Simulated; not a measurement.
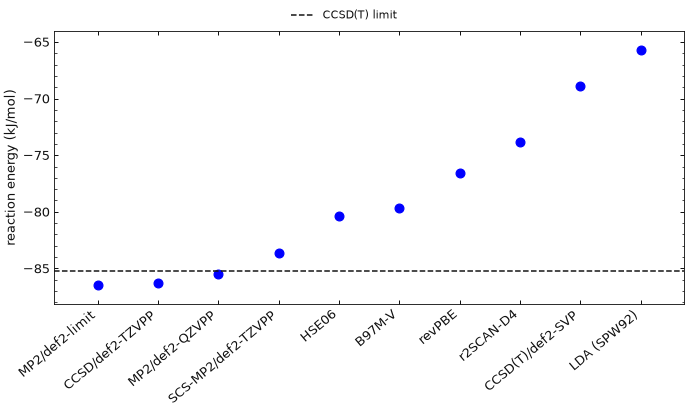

Electronic reaction energy of CH₄BNO (OC1BN1) + H₂ ([H][H]) → CH₄BN (B1CN1) + H₂O (O) (SMILES in brackets) at several levels (functionals in def2-TZVPP unless a basis is named), isolated molecules at PBE0-D4 triple-zeta geometries, minima by their frequencies, no zero-point or thermal terms. The line is frozen-core CCSD(T) at the basis limit (MP2 extrapolated from triple and quadruple zeta, plus CCSD(T) less MP2 in a smaller set). No dispersion term is added to HSE06 and revPBE. The distance of CCSD/def2-TZVPP, MP2/def2-QZVPP, SCS-MP2/def2-TZVPP and CCSD(T)/def2-SVP to the limit includes basis error.

Q: What do zero-point energy and temperature add?

A: Zero-point change 16.7 kJ/mol; at 298.15 K and 1 bar the CCSD(T) limit plus thermal terms gives an enthalpy of reaction of −69.2 and a free energy of −79.8 kJ/mol (harmonic PBE0-D4 modes, ideal gas).

Q: Give the values.

A:
```csv
level,kJ/mol,less CCSD(T) limit
MP2/def2-limit,−86.5,−1.3
CCSD/def2-TZVPP,−86.3,−1.1
MP2/def2-QZVPP,−85.5,−0.3
SCS-MP2/def2-TZVPP,−83.6,1.6
HSE06,−80.4,4.8
B97M-V,−79.7,5.5
revPBE,−76.6,8.6
r2SCAN-D4,−73.9,11.3
CCSD(T)/def2-SVP,−68.9,16.3
LDA (SPW92),−65.7,19.5
CCSD(T) limit,−85.2,0.0
```
